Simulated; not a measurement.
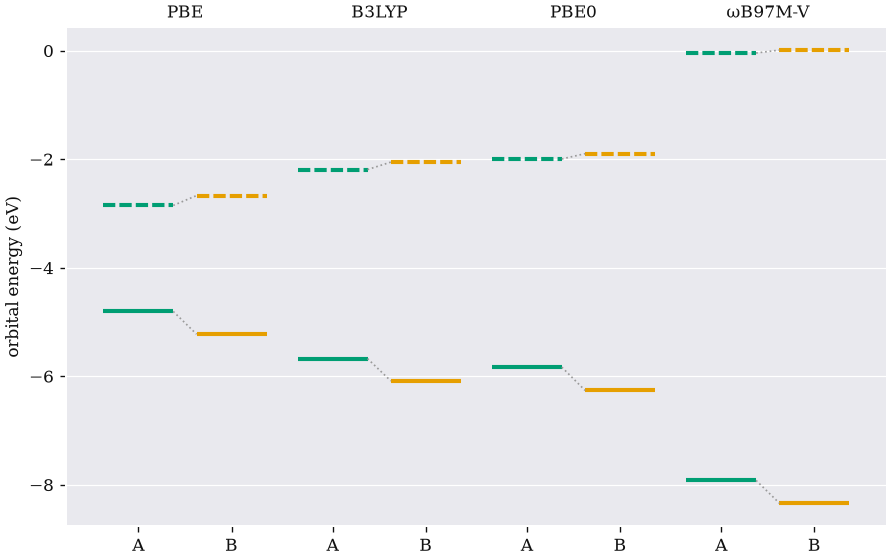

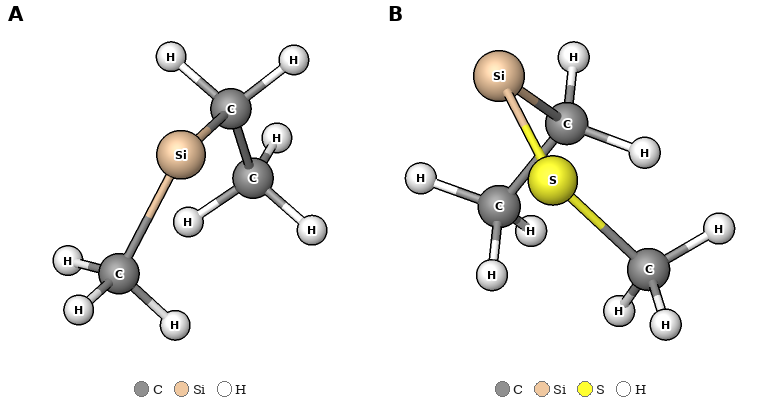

One change: A, C₃H₈Si (SMILES CC[Si]C), becomes B, C₃H₈SSi (SMILES CC[Si]SC). CH₃ on Si is replaced by CH₃S (bound through S). HOMO (solid) and LUMO (dashed) computed in def2-TZVPP at PBE0-D4/def2-TZVP geometries, both minima by their frequencies, gas phase. Empty levels above zero depend strongly on the basis.

### What does the change do to HOMO and LUMO?

PBE: the HOMO falls by 0.42 eV, the LUMO rises by 0.18 eV, and the separation goes from 1.95 to 2.55 eV. B3LYP: the HOMO falls by 0.41 eV, the LUMO rises by 0.14 eV, and the separation goes from 3.48 to 4.03 eV. PBE0: the HOMO falls by 0.43 eV, the LUMO rises by 0.10 eV, and the separation goes from 3.84 to 4.36 eV. ωB97M-V: the HOMO falls by 0.42 eV, the LUMO rises by 0.05 eV, and the separation goes from 7.88 to 8.35 eV.

### Do the functionals agree on the effect?

They agree on the direction for both levels; the HOMO shift lies between −0.43 and −0.41 eV and the LUMO shift between 0.05 and 0.18 eV, while the separations themselves differ by up to 5.9 eV between functionals.

Note: one conformer of each flexible molecule.
